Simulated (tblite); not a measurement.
## Run report: C$_{6}$H$_{12}$N$_{2}$Si, geometry relaxation (part 1 of 3)

C$_{6}$H$_{12}$N$_{2}$Si, SMILES Cc1ccnn1[SiH](C)C, computed with GFN2-xTB geometry optimisation, gas phase (tblite 0.8.0).

It belongs to a series of runs on one base structure; here: GeH3 replaced by SiHMe2.

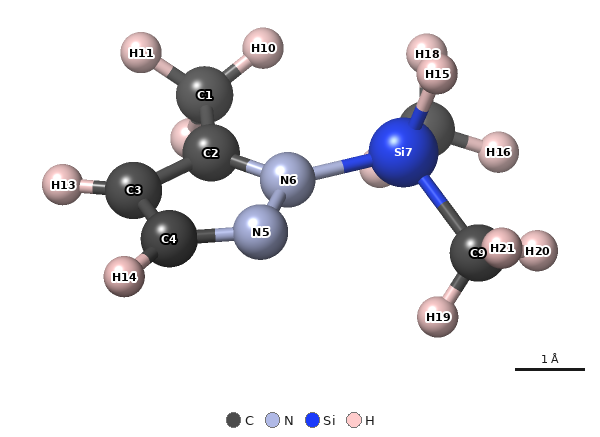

Fig. 1: The input geometry (ball-and-stick view, seen at a tilt; atoms are numbered from 1 in the order of the input).

### Input file
```
{"job": {"kind": "relax", "xc": "GFN2-xTB", "basis": "xTB"}, "charge": 0, "multiplicity": 1}
C      1.642800     1.525300    -0.369900
C      1.504000     0.106500     0.014100
C      2.575500    -0.635100     0.527100
C      2.029100    -1.883800     0.749200
N      0.739700    -1.890100     0.422000
N      0.395600    -0.694000    -0.035500
Si    -1.227300    -0.270900    -0.594400
C     -1.633000     1.522700    -0.391700
C     -2.499900    -1.213900     0.428600
H      0.903900     1.861800    -1.110100
H      2.661800     1.634900    -0.817700
H      1.670000     2.177700     0.545800
H      3.585100    -0.330700     0.716300
H      2.639400    -2.706200     1.159100
H     -1.465000    -0.658900    -2.002200
H     -2.741900     1.671500    -0.177500
H     -1.103100     1.976500     0.448700
H     -1.474900     2.003000    -1.376600
H     -2.073000    -1.419100     1.429800
H     -3.390800    -0.576300     0.463500
H     -2.746900    -2.184100    -0.029200
```

The first line tells a small driver script what to run in tblite; the rest is the geometry in Å.

Run on 1 CPU thread, shared host.

Command:
```bash
OMP_NUM_THREADS=1 python <driver script> task.json out
```

### Output
```
step      E/eV     max force
  0    -721.77218    1.985
  1    -722.00860    0.914
  2    -722.07572    0.594
  3    -722.11713    0.533
  4    -722.17191    0.456
  5    -722.20171    0.350
  6    -722.22313    0.390
  7    -722.24301    0.316
  8    -722.26017    0.260
  9    -722.27127    0.284
 10    -722.27927    0.201
 11    -722.28655    0.203
 12    -722.29398    0.170
 13    -722.30045    0.156
 14    -722.30542    0.177
 15    -722.30987    0.187
 16    -722.31435    0.164
 17    -722.31831    0.160
 18    -722.32118    0.114
 19    -722.32315    0.104
 20    -722.32487    0.108
 21    -722.32695    0.108
 22    -722.32965    0.134
 23    -722.33279    0.144
 24    -722.33584    0.161
 25    -722.33847    0.143
 26    -722.34094    0.134
 27    -722.34373    0.127
 28    -722.34681    0.144
 29    -722.34935    0.123
 30    -722.35089    0.082
 31    -722.35197    0.074
 32    -722.35309    0.095
 33    -722.35443    0.112
 34    -722.35598    0.117
 35    -722.35762    0.115
 36    -722.35924    0.109
 37    -722.36069    0.107
 38    -722.36179    0.084
 39    -722.36252    0.053
 40    -722.36304    0.053
 41    -722.36354    0.058
 42    -722.36408    0.063
 43    -722.36462    0.059
 44    -722.36512    0.063
 45    -722.36565    0.063
 46    -722.36632    0.074
 47    -722.36719    0.081
 48    -722.36816    0.077
 49    -722.36918    0.060
 50    -722.37028    0.085
 51    -722.37151    0.101
 52    -722.37272    0.096
 53    -722.37379    0.064
 54    -722.37483    0.072
 55    -722.37616    0.124
 56    -722.37719    0.168
 57    -722.37958    0.108
 58    -722.38176    0.105
 59    -722.38369    0.095
 60    -722.38501    0.140
 61    -722.38732    0.141
 62    -722.38909    0.097
 63    -722.39021    0.137
 64    -722.39176    0.103
 65    -722.39381    0.116
 66    -722.39598    0.102
 67    -722.39759    0.090
 68    -722.39842    0.079
 69    -722.39908    0.051
 70    -722.39952    0.044
 71    -722.39982    0.038
 72    -722.40008    0.039
 73    -722.40038    0.044
 74    -722.40078    0.042
 75    -722.40114    0.043
 76    -722.40147    0.040
 77    -722.40184    0.050
 78    -722.40226    0.053
 79    -722.40268    0.043
 80    -722.40305    0.036
 81    -722.40336    0.047
 82    -722.40367    0.040
 83    -722.40401    0.041
 84    -722.40433    0.038
 85    -722.40461    0.034
 86    -722.40492    0.040
 87    -722.40533    0.041
 88    -722.40576    0.042
 89    -722.40608    0.035
 90    -722.40625    0.037
 91    -722.40638    0.036
 92    -722.40655    0.034
 93    -722.40674    0.031
 94    -722.40694    0.034
 95    -722.40712    0.035
 96    -722.40728    0.028
 97    -722.40745    0.031
 98    -722.40764    0.030
 99    -722.40781    0.030
100    -722.40798    0.029
101    -722.40819    0.038
102    -722.40852    0.047
103    -722.40902    0.064
104    -722.40969    0.074
105    -722.41045    0.062
106    -722.41104    0.094
107    -722.41145    0.051
108    -722.41180    0.043
109    -722.41215    0.041
110    -722.41238    0.042
111    -722.41279    0.042
112    -722.41312    0.048
113    -722.41343    0.052
114    -722.41373    0.051
115    -722.41424    0.052
116    -722.41502    0.066
117    -722.41541    0.066
118    -722.41562    0.049
119    -722.41576    0.041
120    -722.41595    0.040
121    -722.41622    0.040
122    -722.41650    0.041
123    -722.41676    0.021
124    -722.41689    0.023
125    -722.41700    0.032
126    -722.41711    0.019
127    -722.41724    0.028
128    -722.41734    0.022
129    -722.41743    0.019
130    -722.41750    0.017
131    -722.41761    0.020
132    -722.41771    0.017
133    -722.41781    0.020
134    -722.41789    0.017
135    -722.41794    0.014
136    -722.41798    0.014
137    -722.41802    0.014
138    -722.41806    0.013
139    -722.41810    0.016
140    -722.41815    0.016
141    -722.41822    0.019
142    -722.41829    0.024
143    -722.41838    0.025
144    -722.41847    0.021
145    -722.41855    0.017
146    -722.41861    0.015
147    -722.41866    0.014
148    -722.41868    0.016
149    -722.41871    0.014
150    -722.41874    0.015
151    -722.41880    0.017
152    -722.41889    0.025
153    -722.41897    0.029
154    -722.41910    0.035
155    -722.41927    0.031
156    -722.41947    0.025
157    -722.41968    0.031
158    -722.41988    0.040
159    -722.42007    0.038
160    -722.42024    0.031
161    -722.42037    0.034
162    -722.42047    0.024
163    -722.42057    0.021
164    -722.42065    0.022
165    -722.42072    0.034
166    -722.42079    0.026
167    -722.42087    0.015
168    -722.42092    0.013
169    -722.42100    0.018
170    -722.42108    0.019
171    -722.42116    0.019
172    -722.42126    0.020
173    -722.42137    0.021
174    -722.42151    0.027
175    -722.42169    0.026
176    -722.42189    0.026
177    -722.42210    0.032
178    -722.42230    0.036
179    -722.42244    0.030
180    -722.42255    0.022
181    -722.42264    0.027
182    -722.42276    0.033
183    -722.42290    0.031
184    -722.42305    0.022
185    -722.42316    0.024
186    -722.42326    0.023
187    -722.42334    0.029
188    -722.42346    0.028
189    -722.42365    0.027
190    -722.42383    0.027
191    -722.42400    0.028
192    -722.42417    0.026
193    -722.42425    0.064
194    -722.42453    0.045
195    -722.42468    0.034
196    -722.42489    0.023
197    -722.42496    0.020
198    -722.42509    0.018
199    -722.42527    0.037
200    -722.42533    0.022
201    -722.42539    0.017
202    -722.42546    0.022
203    -722.42550    0.016
204    -722.42555    0.012
205    -722.42559    0.016
206    -722.42565    0.016
207    -722.42571    0.023
208    -722.42576    0.020
209    -722.42579    0.020
210    -722.42586    0.018
211    -722.42590    0.014
212    -722.42594    0.019
213    -722.42597    0.012
214    -722.42599    0.017
215    -722.42602    0.015
216    -722.42605    0.012
217    -722.42608    0.016
218    -722.42611    0.011
219    -722.42613    0.023
220    -722.42617    0.020
221    -722.42622    0.011
222    -722.42625    0.013
223    -722.42627    0.018
224    -722.42627    0.028
225    -722.42630    0.007
```

### Trajectory as extended XYZ (Å, eV, eV/Å), 23 of the 226 frames kept, from step=0 to step=225
```
21
Properties=species:S:1:pos:R:3:forces:R:3 step=0 energy=-721.77218
C     1.6428    1.5253   -0.3699    0.7410   0.8480  -0.1020
C     1.5040    0.1065    0.0141    1.0060   0.0560   0.2780
C     2.5755   -0.6351    0.5271   -0.9650   0.9030  -0.5620
C     2.0291   -1.8838    0.7492   -0.2520  -0.6840   0.2700
N     0.7397   -1.8901    0.4220    0.1770  -1.9150   0.4930
N     0.3956   -0.6940   -0.0355    1.3590   1.1630   0.0550
Si   -1.2273   -0.2709   -0.5944   -0.1950  -1.4520  -0.2640
C    -1.6330    1.5227   -0.3917   -1.4330   1.2140  -0.1100
C    -2.4999   -1.2139    0.4286    0.2660  -0.4440   0.2690
H     0.9039    1.8618   -1.1101    0.2610  -0.0510   0.5120
H     2.6618    1.6349   -0.8177   -0.7620   0.0320   0.1760
H     1.6700    2.1777    0.5458   -0.3810  -0.4480  -0.8640
H     3.5851   -0.3307    0.7163   -0.0910   0.1500  -0.1030
H     2.6394   -2.7062    1.1591   -1.1350   0.2770  -0.3780
H    -1.4650   -0.6589   -2.0022    0.3770   0.0390   0.0150
H    -2.7419    1.6715   -0.1775    1.3570  -0.2750  -0.2460
H    -1.1031    1.9765    0.4487   -0.0270   0.2470  -0.5580
H    -1.4749    2.0030   -1.3766    0.1690   0.2630   0.9310
H    -2.0730   -1.4191    1.4298   -0.6510   0.1550  -0.4830
H    -3.3908   -0.5763    0.4635    0.1770  -0.5810   0.3500
H    -2.7469   -2.1841   -0.0292    0.0030   0.5030   0.3200
21
Properties=species:S:1:pos:R:3:forces:R:3 step=10 energy=-722.27927
C     1.6704    1.5630   -0.3918   -0.0180  -0.0750   0.0050
C     1.5703    0.1352    0.0126   -0.0410  -0.0330   0.0310
C     2.5802   -0.6432    0.5288   -0.0710  -0.0450  -0.0620
C     1.9875   -1.9007    0.7500   -0.1010   0.1180  -0.0320
N     0.7192   -1.8814    0.4069   -0.0290   0.0830  -0.0400
N     0.4444   -0.6338   -0.0457   -0.0040   0.0280   0.0480
Si   -1.2221   -0.3086   -0.5966    0.1690  -0.0340   0.0990
C    -1.6278    1.5499   -0.4094    0.0270  -0.1320   0.0090
C    -2.4888   -1.2624    0.4620    0.0830   0.0670  -0.0610
H     0.8933    1.8479   -1.0924    0.0190  -0.0590  -0.0220
H     2.6433    1.7209   -0.8524    0.0030   0.0790  -0.0060
H     1.6044    2.2037    0.4887   -0.0150   0.0290  -0.0330
H     3.5906   -0.3204    0.7042   -0.0890  -0.1790   0.0190
H     2.4347   -2.7992    1.1414   -0.0800   0.1420  -0.0560
H    -1.3021   -0.6855   -2.0230    0.0790  -0.0110   0.1100
H    -2.6886    1.6279   -0.1973   -0.0320   0.1610  -0.0080
H    -1.0896    2.0287    0.4033   -0.0480  -0.0420   0.0120
H    -1.4345    2.1200   -1.3139   -0.0100  -0.0420   0.0220
H    -2.1406   -1.4524    1.4738    0.0670  -0.0120  -0.0820
H    -3.4019   -0.6756    0.5347    0.0010  -0.0710   0.0030
H    -2.7510   -2.2172    0.0156    0.0900   0.0290   0.0430
21
Properties=species:S:1:pos:R:3:forces:R:3 step=20 energy=-722.32487
C     1.6702    1.5774   -0.4065   -0.0100  -0.0480   0.0210
C     1.5823    0.1560    0.0196   -0.0780  -0.0280   0.0050
C     2.5627   -0.6681    0.5184    0.0070   0.0270  -0.0200
C     1.9244   -1.8983    0.7376   -0.0140   0.0090   0.0360
N     0.6571   -1.8319    0.4100   -0.0140   0.0000   0.0400
N     0.4333   -0.5739   -0.0232   -0.0430  -0.0090   0.0160
Si   -1.2227   -0.2900   -0.5821    0.0770   0.0470  -0.0600
C    -1.6432    1.5588   -0.3988    0.0240  -0.0060  -0.0230
C    -2.4531   -1.2784    0.4672    0.0520   0.0260  -0.0320
H     0.8912    1.8122   -1.1236    0.0280  -0.0070  -0.0490
H     2.6405    1.7710   -0.8587    0.0140  -0.0160   0.0270
H     1.5595    2.2374    0.4541    0.0070   0.0280   0.0070
H     3.5876   -0.4272    0.7085    0.0530   0.0240  -0.0310
H     2.3505   -2.8032    1.1233   -0.0270  -0.0480  -0.0020
H    -1.2035   -0.7138   -1.9933   -0.0600   0.0440   0.0200
H    -2.7049    1.6907   -0.2089    0.0520   0.0130  -0.0350
H    -1.1004    2.0165    0.4230   -0.0560   0.0110   0.0160
H    -1.4025    2.1123   -1.3012   -0.0450   0.0480   0.0130
H    -2.0799   -1.4562    1.4700    0.0310  -0.0370  -0.0040
H    -3.3892   -0.7344    0.5486   -0.0350  -0.0370   0.0120
H    -2.6688   -2.2398    0.0155    0.0370  -0.0400   0.0420
21
Properties=species:S:1:pos:R:3:forces:R:3 step=31 energy=-722.35197
C     1.6758    1.5637   -0.4168    0.0010   0.0220  -0.0090
C     1.5634    0.1547    0.0369    0.0120  -0.0080  -0.0360
C     2.5366   -0.6944    0.5051    0.0270  -0.0020  -0.0190
C     1.8679   -1.9026    0.7612   -0.0080   0.0050   0.0100
N     0.5925   -1.7962    0.4812   -0.0110  -0.0310  -0.0050
N     0.3935   -0.5367    0.0409   -0.0110  -0.0310  -0.0430
Si   -1.2297   -0.2417   -0.5879   -0.0560   0.0430  -0.0220
C    -1.6576    1.6063   -0.4088   -0.0110   0.0000   0.0260
C    -2.3841   -1.3108    0.4650    0.0190   0.0160  -0.0050
H     0.9478    1.7694   -1.1959    0.0390   0.0120  -0.0330
H     2.6763    1.7473   -0.8024    0.0000  -0.0060   0.0080
H     1.5014    2.2549    0.4088   -0.0100  -0.0170   0.0100
H     3.5765   -0.4801    0.6369    0.0540  -0.0010   0.0200
H     2.2707   -2.8279    1.1249    0.0020   0.0120   0.0320
H    -1.2260   -0.6526   -2.0012    0.0230   0.0420  -0.0100
H    -2.7275    1.7267   -0.2671    0.0140   0.0130  -0.0020
H    -1.1597    2.0437    0.4520   -0.0490   0.0220   0.0100
H    -1.3855    2.1965   -1.2799    0.0030  -0.0630   0.0170
H    -1.9602   -1.4541    1.4544   -0.0700  -0.0110   0.0150
H    -3.3646   -0.8541    0.5652    0.0200  -0.0420   0.0210
H    -2.5164   -2.2949    0.0270    0.0130   0.0240   0.0160
21
Properties=species:S:1:pos:R:3:forces:R:3 step=41 energy=-722.36354
C     1.6892    1.5507   -0.4389    0.0090   0.0160  -0.0090
C     1.5642    0.1399    0.0040    0.0270  -0.0100   0.0060
C     2.5311   -0.7082    0.4875    0.0220  -0.0200   0.0070
C     1.8500   -1.9027    0.7746   -0.0060   0.0030   0.0010
N     0.5755   -1.7909    0.4920   -0.0040  -0.0150   0.0010
N     0.3882   -0.5396    0.0226    0.0010  -0.0140   0.0010
Si   -1.2415   -0.2162   -0.5756   -0.0480   0.0070   0.0270
C    -1.6796    1.6271   -0.3905   -0.0070   0.0130   0.0090
C    -2.3617   -1.3264    0.4758    0.0100   0.0020  -0.0200
H     1.0097    1.7654   -1.2587    0.0130  -0.0190  -0.0220
H     2.7104    1.7401   -0.7598    0.0130   0.0180  -0.0100
H     1.4617    2.2289    0.3841   -0.0170   0.0130  -0.0050
H     3.5742   -0.5036    0.6152    0.0260   0.0060   0.0110
H     2.2427   -2.8192    1.1720   -0.0050   0.0200  -0.0080
H    -1.2276   -0.5657   -2.0072   -0.0240  -0.0160   0.0180
H    -2.7537    1.7516   -0.2984   -0.0170  -0.0180  -0.0020
H    -1.2252    2.0817    0.4844    0.0050  -0.0220   0.0180
H    -1.3697    2.2002   -1.2591    0.0110   0.0200   0.0130
H    -1.9467   -1.4553    1.4721   -0.0340   0.0190  -0.0310
H    -3.3675   -0.9258    0.5705    0.0450  -0.0180  -0.0310
H    -2.4325   -2.3149    0.0331   -0.0200   0.0150   0.0250
```

Run time: the GFN2-xTB geometry optimisation behind this (21 atoms in its input) took 2.1 s on one thread of Arm Neoverse V1, with a peak memory of 0.18 GiB. The machine was shared with other jobs.
